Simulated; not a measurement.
# Simulated STM of Pd(100)-p(2x2)-Li, bridge site, part 2 of 3

Wanted: filled- and empty-state images of Pd(100)-p(2x2)-Li, bridge site.

Plane-wave DFT, PBE, built-in PAW (the session's first sound run).

So far, work function, upper face (eV): step 2 (relaxation) 2.62.

## 3. Band densities for the images

This step: plane-wave DFT, PBE, built-in PAW; Tersoff-Hamann images.

In the Tersoff-Hamann model the current follows the density of the states between the Fermi level and the bias, at the tip's place. That density is a faint tail, so the mesh is dense, empty bands are added and converged tightly, and narrow windows give the spectrum.

input.yaml reads:

```yaml
crystal:
  lattice:
    - [5.5012907576, 0.0, 0.0]
    - [0.0, 5.5012907576, 0.0]
    - [0.0, 0.0, 25.1850092553]
  atoms:
    - { symbol: Pd, position: [0.25, 0.25, 0.3375023576] }
    - { symbol: Pd, position: [0.25, 0.75, 0.3375023576] }
    - { symbol: Pd, position: [0.75, 0.25, 0.3375023576] }
    - { symbol: Pd, position: [0.75, 0.75, 0.3375023576] }
    - { symbol: Pd, position: [0.0, 0.0, 0.4147308383] }
    - { symbol: Pd, position: [0.0, 0.5, 0.4147308383] }
    - { symbol: Pd, position: [0.5, 0.0, 0.4147308383] }
    - { symbol: Pd, position: [0.5, 0.5, 0.4147308383] }
    - { symbol: Pd, position: [0.25, 0.2521049621, 0.4948163216] }
    - { symbol: Pd, position: [0.25, 0.7478950379, 0.4948163216] }
    - { symbol: Pd, position: [0.75, 0.2535687116, 0.4943777057] }
    - { symbol: Pd, position: [0.75, 0.7464312884, 0.4943777057] }
    - { symbol: Pd, position: [-0.0039533528, 0.0, 0.5717912721] }
    - { symbol: Pd, position: [0.001063523, 0.5, 0.5759987885] }
    - { symbol: Pd, position: [0.5039533528, 0.0, 0.5717912721] }
    - { symbol: Pd, position: [0.498936477, 0.5, 0.5759987885] }
    - { symbol: Li, position: [0.25, 0.0, 0.6505289928] }
kpoints:
  mp_grid: { grid: [12, 12, 1] }
hamiltonian:
  xc: pbe
scf:
  occupations: { method: fermi_dirac, width: 0.05 }
  convergence: { dr2_threshold: 1.0e-09 }
  n_extra_bands: 33
efield:
  axis: 3
  dipole_correction: true
  ramp_position: 0.97
  ramp_width: 0.06
output:
  band_densities:
    - { e_range: [-0.2, 0] }
    - { e_range: [-0.7, 0] }
    - { e_range: [-1.5, 0] }
    - { e_range: [0, 0.2] }
    - { e_range: [0, 0.7] }
    - { e_range: [0, 1.5] }
    - { e_range: [-2.0, -1.8] }
    - { e_range: [-1.8, -1.6] }
    - { e_range: [-1.6, -1.4] }
    - { e_range: [-1.4, -1.2] }
    - { e_range: [-1.2, -1.0] }
    - { e_range: [-1.0, -0.8] }
    - { e_range: [-0.8, -0.6] }
    - { e_range: [-0.6, -0.4] }
    - { e_range: [-0.4, -0.2] }
    - { e_range: [0.2, 0.4] }
    - { e_range: [0.4, 0.6] }
    - { e_range: [0.6, 0.8] }
    - { e_range: [0.8, 1.0] }
    - { e_range: [1.0, 1.2] }
    - { e_range: [1.2, 1.4] }
    - { e_range: [1.4, 1.6] }
    - { e_range: [1.6, 1.8] }
    - { e_range: [1.8, 2.0] }
  band_residual_tolerance: 0.0001
  dos: { projected: true, e_range: [-5, 4] }
  write_potential: true
  write_density: true
  volumetric_format: npy
```

Launch:

```sh
$ dft run input.yaml --threads 4 --pin off --max-ram 12288MiB --backend cpu --events-out ev --progress --plain --runs-dir out
```

Numbers of over 12 decimals in the logs are rounded to 6 here.

What it wrote:

```text
[...]
Crystal: 17 atoms, lattice volume = 762.204 Å³
Basis set: ecut = 420 eV, 14841 PW (Γ)
Bands: 179, of which v1, the nominal top of the filled ones, is band 146 counted from 1 (145 counted from 0)
Symmetry: 4 space group operations
[...]
k-points: 49 of 144
[...]
SCF iter   1: F=—  HF=-111765.742786 eV  |F-HF|=—  |Δ(HF+E_count)|=         —  Δρ=8.41e-3  dr2=3.34e0  ethr=1.77e-3  p=0.401 e·Å  D=9.52e-2 V/Å  ΔV_dip=-2.40 eV  dr2_dipole=5.57e-3  V_vac-E_F(+/−)=2.41/4.81 eV  ⟨swp⟩=7.4  Hψ=36721  notcnv=0  defer=539
[...]
SCF iter  16: F=-111765.621950 eV  HF=-111765.621950 eV  |F-HF|=6.40e-10  |Δ(HF+E_count)|=   1.05e-9  Δρ=1.45e-7  dr2=3.83e-10  ethr=1.00e-12  p=0.416 e·Å  D=9.87e-2 V/Å  ΔV_dip=-2.48 eV  dr2_dipole=1.26e-11  V_vac-E_F(+/−)=2.63/5.11 eV  ⟨swp⟩=19.6  Hψ=39400  notcnv=0
SCF 1 converged in 16 iterations: F = -111765.621950 eV  dr2 = 3.83e-10
[...]
WARN: The output density's exchange-correlation potential varies sharply where the density is thin. Do not read a vacuum level from v_tot or v_xc, or from such a field of the output density. On a cell that repeats whose density bears no net charge and no dipole along the vacuum's axis use v_es (v_loc + v_h of the components); under efield.dipole_correction with no amplitude use v_es + v_field, which holds any externa [...]
SCF converged after 16 iterations
Free energy (F): -111765.621950 eV
[...]
Internal energy: -111765.315915 eV  (E = F + TS)
E sigma→0 (E₀):  -111765.468933 eV
Entropy (-TS):   -0.306035 eV (-18.002 meV/atom)
Fermi energy:    3.565894 eV
Dipole field:    D = 0.098666 V/Å  (p = 0.415602 e·Å, saw-weighted, corrected)
Work function:   Φ+ = 2.6295 eV   Φ− = 5.1144 eV
[...]
--- Band table (eV; the first three rows and the last of 49) ---
  k-point 0: bands = [... 142 lower, 3.6665, 3.6675, 3.9318, 3.9572, 4.0191, 4.2220, 4.2257, 5.1949, ... 29 higher]
  k-point 1: bands = [... 142 lower, 3.5573, 3.6818, 3.8726, 3.8964, 4.1580, 4.1630, 4.1654, 4.7019, ... 29 higher]
  k-point 2: bands = [... 142 lower, 3.5057, 3.7051, 3.7168, 3.7330, 3.9957, 4.0002, 4.0053, 4.3563, ... 29 higher]
  k-point 48: bands = [... 142 lower, 3.0055, 3.0193, 3.0218, 3.5399, 3.5546, 3.5567, 3.5602, 4.0990, ... 29 higher]
--- Band densities, each state counted as filled ---
  window                                       electrons  max residual (eV)  cut levels
  e_range: [-0.2, 0]                            8.458333             3.8e-6           0
  e_range: [-0.7, 0]                           28.138889             3.8e-6           0
  e_range: [-1.5, 0]                           56.944444             3.8e-6           0
  e_range: [0, 0.2]                             5.097222             2.1e-5           0
  e_range: [0, 0.7]                             8.666667             4.7e-5           0
  e_range: [0, 1.5]                            12.444444             4.7e-5           0
  e_range: [-2, -1.8]                           5.347222             2.1e-6           0
  e_range: [-1.8, -1.6]                         6.611111             2.1e-6           0
  e_range: [-1.6, -1.4]                         8.722222             2.1e-6           0
  e_range: [-1.4, -1.2]                         5.986111             2.2e-6           0
  e_range: [-1.2, -1]                           7.361111             2.1e-6           0
  e_range: [-1, -0.8]                           8.305556             2.1e-6           0
  e_range: [-0.8, -0.6]                         6.722222             2.1e-6           0
  e_range: [-0.6, -0.4]                         9.194444             2.1e-6           0
  e_range: [-0.4, -0.2]                         6.652778             2.1e-6           0
  e_range: [0.2, 0.4]                           1.916667             1.9e-5           0
  e_range: [0.4, 0.6]                           1.208333             3.3e-5           0
  e_range: [0.6, 0.8]                           0.833333             4.7e-5           0
  e_range: [0.8, 1]                             1.333333             2.3e-5           0
  e_range: [1, 1.2]                             0.694444             2.9e-5           0
  e_range: [1.2, 1.4]                           0.888889             3.4e-5           0
  e_range: [1.4, 1.6]                           1.083333             3.4e-5           0
  e_range: [1.6, 1.8]                           1.055556             3.4e-5           0
  e_range: [1.8, 2]                             1.263889             2.2e-5           0
```

Wall time 6.8 min (4 threads of Arm Neoverse V1, shared host); peak memory 7.4 GiB.

This step gave:

- energy at zero smearing: -111765.4689 eV
- work function, upper face: 2.629 eV
- work function, lower face: 5.114 eV
- dipole along the normal: 0.4156 e·Å
- decay constant at -0.2 V: 0.8469 Å⁻¹
- decay constant at -0.7 V: 0.8857 Å⁻¹
- decay constant at -1.5 V: 0.9329 Å⁻¹
- decay constant at +0.2 V: 0.8621 Å⁻¹
- decay constant at +0.7 V: 0.7705 Å⁻¹
- decay constant at +1.5 V: 0.6373 Å⁻¹
- step between the vacuum levels: -2.485 eV

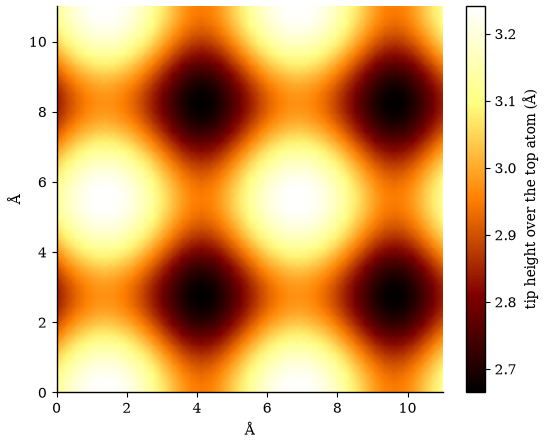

Tip height over the top atom over a1 and a2. Constant current at the density 9.023e-05 e/Å^3, sample bias +0.7 V. The cell is repeated, with its origin at the lower left corner.

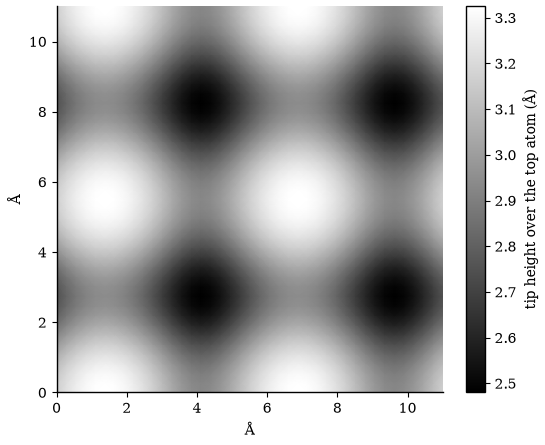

Tip height over the top atom over a1 and a2. Constant current at the density 6.362e-04 e/Å^3, sample bias +1.5 V. The cell is repeated, with its origin at the lower left corner.

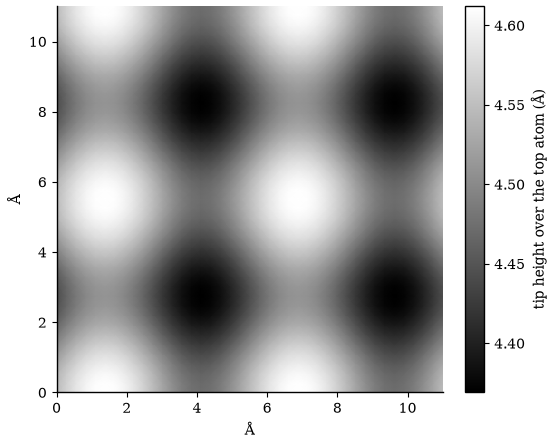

Tip height over the top atom over a1 and a2. Constant current at the density 1.425e-06 e/Å^3, sample bias -0.2 V. The cell is repeated, with its origin at the lower left corner.

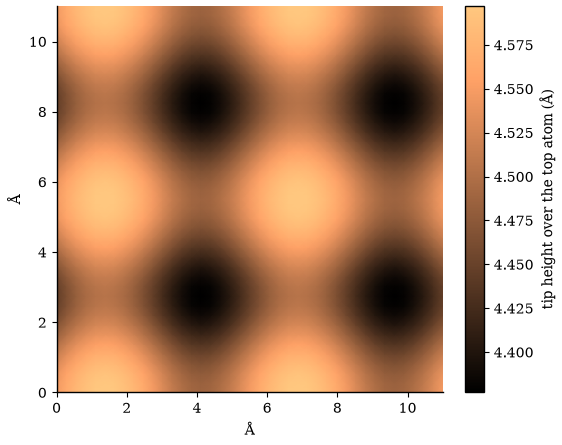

Tip height over the top atom over a1 and a2. Constant current at the density 4.205e-06 e/Å^3, sample bias -1.5 V. The cell is repeated, with its origin at the lower left corner.

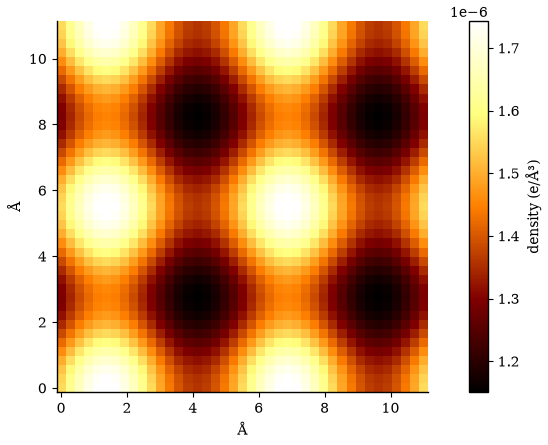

Density over a1 and a2. Constant height 4.5 Å over the top atom, sample bias -0.2 V. The cell is repeated, with its origin at the lower left corner.

The local density of states 4 A over the top atom by energy, zero at the Fermi level; values in e/(Å³ eV):

```
energy (eV)  mean over the cell  over Li (atom 17)  over Pd (atom 13)
      -1.90              1.3e-6             1.8e-6             1.6e-6
      -1.70              1.2e-6             1.5e-6             1.4e-6
      -1.50              2.2e-6             2.8e-6             2.6e-6
      -1.30              2.9e-6             3.5e-6             3.3e-6
      -1.10              6.8e-6             8.8e-6             8.2e-6
      -0.90              7.7e-6             9.8e-6             8.5e-6
      -0.70              4.3e-6             5.0e-6             4.7e-6
      -0.50              6.3e-6             7.8e-6             7.0e-6
      -0.30              7.4e-6             9.1e-6             8.2e-6
      -0.10              1.7e-5             2.2e-5             1.9e-5
       0.10              1.5e-5             1.9e-5             1.7e-5
       0.30              1.6e-5             2.1e-5             1.8e-5
       0.50              5.8e-5             7.7e-5             6.7e-5
       0.70              5.6e-5             7.2e-5             6.3e-5
       0.90              1.9e-4             2.5e-4             2.1e-4
       1.10              1.0e-4             1.4e-4             1.2e-4
       1.30              2.5e-4             3.4e-4             2.9e-4
       1.50              3.5e-4             5.0e-4             4.1e-4
       1.70              6.5e-4             9.2e-4             7.6e-4
       1.90             0.00172            0.00231            0.00196
```

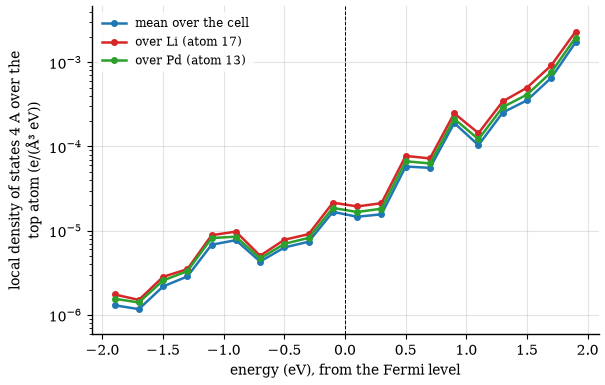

Local density of states 4 A over the top atom against energy.

States from 0 to 0.2 eV. Table of planar mean of the window's density by height over the top atom:

```
height over the top atom (Å)  planar mean of the window's density (e/Å³)
                        1.50                                      1.6e-4
                        1.75                                      1.1e-4
                        2.00                                      7.8e-5
                        2.25                                      5.3e-5
                        2.50                                      3.6e-5
                        2.75                                      2.4e-5
                        3.00                                      1.6e-5
                        3.25                                      1.1e-5
                        3.50                                      6.9e-6
                        3.75                                      4.5e-6
                        4.00                                      2.9e-6
                        4.25                                      1.9e-6
                        4.50                                      1.2e-6
                        4.75                                      7.9e-7
                        5.00                                      5.1e-7
                        5.25                                      3.3e-7
                        5.50                                      2.1e-7
                        5.75                                      1.3e-7
                        6.00                                      8.5e-8
                        6.25                                      5.5e-8
                        6.50                                      3.5e-8
                        6.75                                      2.2e-8
                        7.00                                      1.4e-8
```

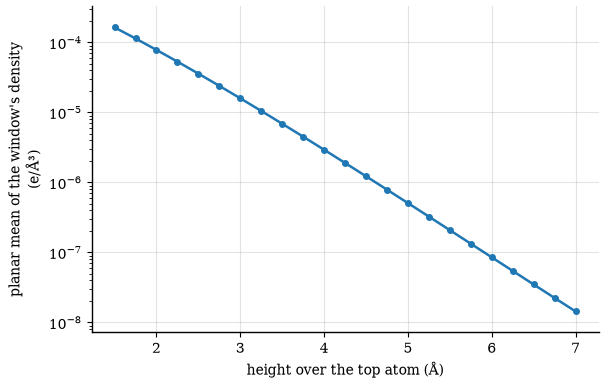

Planar mean of the window's density against height over the top atom.

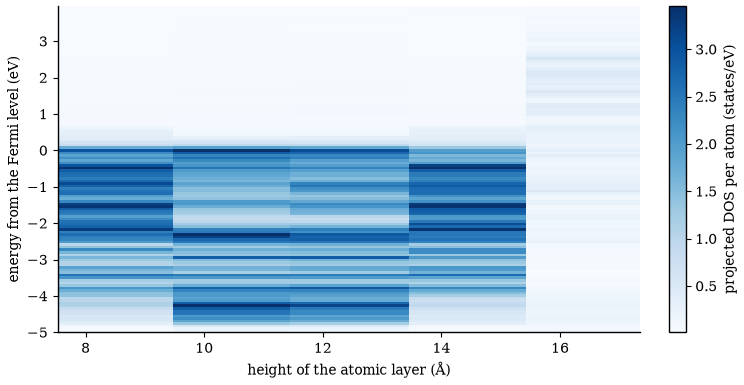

Projected DOS per atom over height of the atomic layer and energy from the Fermi level. Layers: Pd4 Pd4 Pd4 Pd4 Li from below.

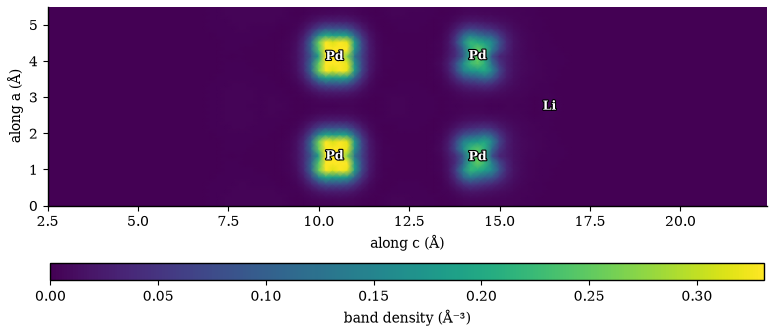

Band density in the ca plane at fractional y = 0.000, with atoms of Pd and Li within 0.2 Å of it. The map starts off the cell's origin, so that atoms lie inside it. The far vacuum is left out of the map.

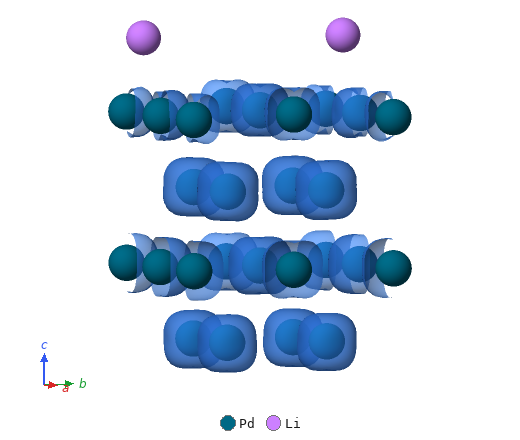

Surface of band density = 0.063 Å⁻³, which holds about 70 % of the integral of its size.

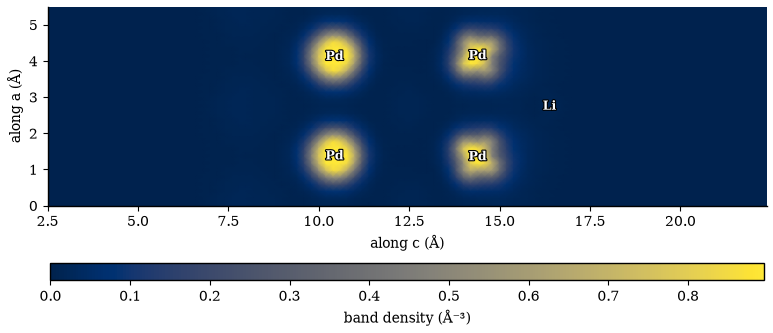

Band density in the ca plane at fractional y = 0.000, with atoms of Pd and Li within 0.2 Å of it. The map starts off the cell's origin, so that atoms lie inside it. The far vacuum is left out of the map.

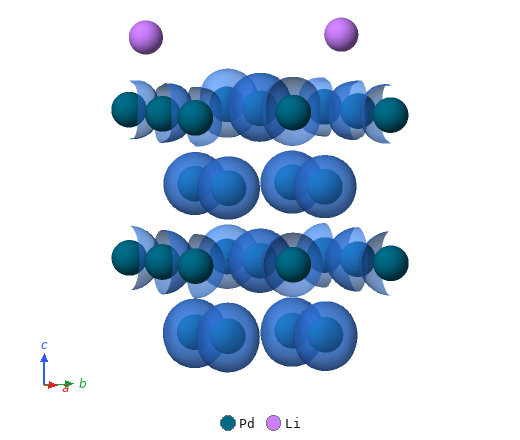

Surface of band density = 0.18 Å⁻³, which holds about 70 % of the integral of its size.

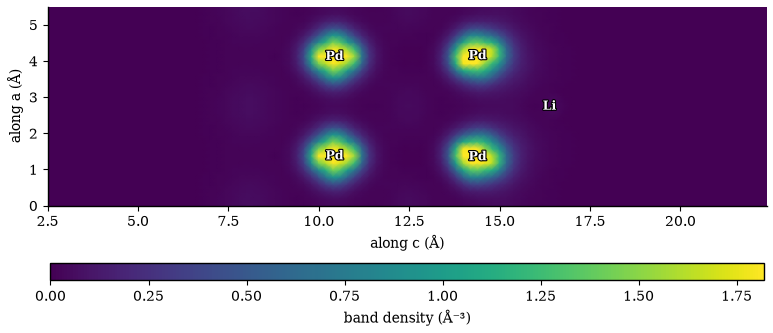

Band density in the ca plane at fractional y = 0.000, with atoms of Pd and Li within 0.2 Å of it. The map starts off the cell's origin, so that atoms lie inside it. The far vacuum is left out of the map.

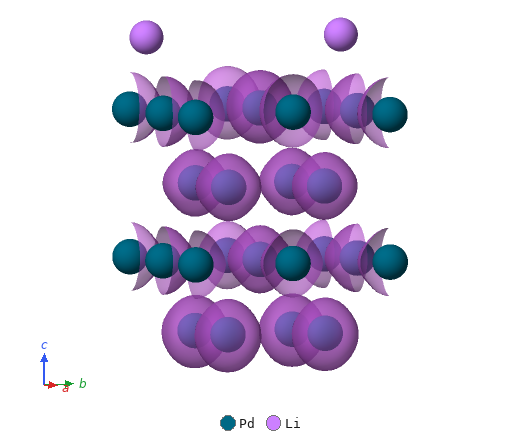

Surface of band density = 0.32 Å⁻³, which holds about 70 % of the integral of its size.

By hand: a state at energy E under a flat barrier decays with κ = 0.512 √(barrier in eV) Å⁻¹. For the window at +0.2 V the mean barrier is 2.63 − (+0.10) = 2.53 eV, so κ = 0.81 Å⁻¹ for states at the zone centre; the fit gives 0.86 Å⁻¹. It is larger, as for states with momentum along the surface, which decay faster.

Over the biases and setpoints the corrugation runs from 0.22 to 0.85 Å.

## 4. The same run with other settings

A run with a changed input: it repeats the earlier run that gave the images with kpoints.mp_grid.grid from [12, 12, 1] to [3, 3, 1]; its output block differs too.

input.yaml, the sections that differ from step 3:

```yaml
kpoints:
  mp_grid: { grid: [3, 3, 1] }
output:
  band_densities: [{ e_range: [-0.7, 0] }, { e_range: [0, 0.7] }]
  write_potential: true
  write_density: true
  volumetric_format: npy
# crystal, hamiltonian, scf, efield: as in step 3
```

What it wrote:

```text
[...]
Crystal: 17 atoms, lattice volume = 762.204 Å³
Basis set: ecut = 420 eV, 14841 PW (Γ)
Bands: 179, of which v1, the nominal top of the filled ones, is band 146 counted from 1 (145 counted from 0)
Symmetry: 4 space group operations
[...]
k-points: 4 of 9
[...]
SCF iter   1: F=—  HF=-111765.662404 eV  |F-HF|=—  |Δ(HF+E_count)|=         —  Δρ=9.95e-3  dr2=3.43e0  ethr=1.77e-3  p=0.401 e·Å  D=9.52e-2 V/Å  ΔV_dip=-2.40 eV  dr2_dipole=3.04e-4  V_vac-E_F(+/−)=2.44/4.83 eV  ⟨swp⟩=8.0  Hψ=3117  notcnv=0  defer=30
[...]
SCF iter  17: F=-111765.527034 eV  HF=-111765.527034 eV  |F-HF|=5.68e-10  |Δ(HF+E_count)|=   1.31e-9  Δρ=1.80e-7  dr2=6.36e-10  ethr=1.00e-12  p=0.414 e·Å  D=9.84e-2 V/Å  ΔV_dip=-2.48 eV  dr2_dipole=9.28e-12  V_vac-E_F(+/−)=2.71/5.19 eV  ⟨swp⟩=14.0  Hψ=2912  notcnv=0
SCF 1 converged in 17 iterations: F = -111765.527034 eV  dr2 = 6.36e-10
[...]
SCF converged after 17 iterations
Free energy (F): -111765.527034 eV
[...]
Internal energy: -111765.184749 eV  (E = F + TS)
E sigma→0 (E₀):  -111765.355892 eV
Entropy (-TS):   -0.342285 eV (-20.134 meV/atom)
Fermi energy:    3.500272 eV
Dipole field:    D = 0.098406 V/Å  (p = 0.414504 e·Å, saw-weighted, corrected)
Work function:   Φ+ = 2.7116 eV   Φ− = 5.1900 eV
[...]
--- Band table (eV) ---
  k-point 0: bands = [... 142 lower, 3.6082, 3.6089, 3.9036, 3.9387, 3.9954, 4.1814, 4.1935, 5.1663, ... 29 higher]
  k-point 1: bands = [... 142 lower, 3.4214, 3.4239, 3.4560, 3.4814, 3.4952, 3.6441, 3.6502, 3.6667, ... 29 higher]
  k-point 2: bands = [... 142 lower, 3.4066, 3.4210, 3.4835, 3.4944, 3.4978, 3.6248, 3.6478, 3.6665, ... 29 higher]
  k-point 3: bands = [... 142 lower, 3.1770, 3.1866, 3.2404, 3.4811, 3.5002, 3.5140, 3.5509, 4.1341, ... 29 higher]
--- Band densities, each state counted as filled ---
  window                                       electrons  max residual (eV)  cut levels
  e_range: [-0.7, 0]                           30.222222             4.2e-6           0
  e_range: [0, 0.7]                             8.000000             6.7e-5           0
```

The job ended after 36 s (4 threads; peak memory 2.4 GiB; 2 min of CPU time).

```
                                    quantity  this run  earlier run  difference
              work function, upper face (eV)     2.712        2.629       0.082
              work function, lower face (eV)     5.190        5.114       0.076
               dipole along the normal (e·Å)    0.4145       0.4156     -0.0011
              decay constant at -0.7 V (Å⁻¹)    0.9010       0.8857       0.015
corrugation at -0.7 V, setpoint from 3 Å (Å)    0.4068       0.3974      0.0093
              decay constant at +0.7 V (Å⁻¹)    0.7086       0.7705      -0.062
corrugation at +0.7 V, setpoint from 3 Å (Å)    0.6662       0.5815       0.085
```

What moves beyond 0.01 in its unit (for the dipole 0.5 % and 5e-5 e·Å, for corrugations under 0.1 Å a tenth of their size): corrugation at +0.7 V, setpoint from 3 Å (+0.0847 Å), work function, upper face (+0.0822 eV), work function, lower face (+0.0756 eV), decay constant at +0.7 V (-0.0619 Å⁻¹) and decay constant at -0.7 V (+0.0153 Å⁻¹).

The change shows in the results, which are not taken further.

(Part 2 of 3 ends here.)

[Logs are printed without paths, hosts, clocks, repeated set-up lines and the standing remarks that a program may print on its own settings, such as how far it seeks lower states.]

[Hosts, paths, dates, database ids (printed as entryN), source tags and the programs' standing remarks are cut or masked in the printed files.]
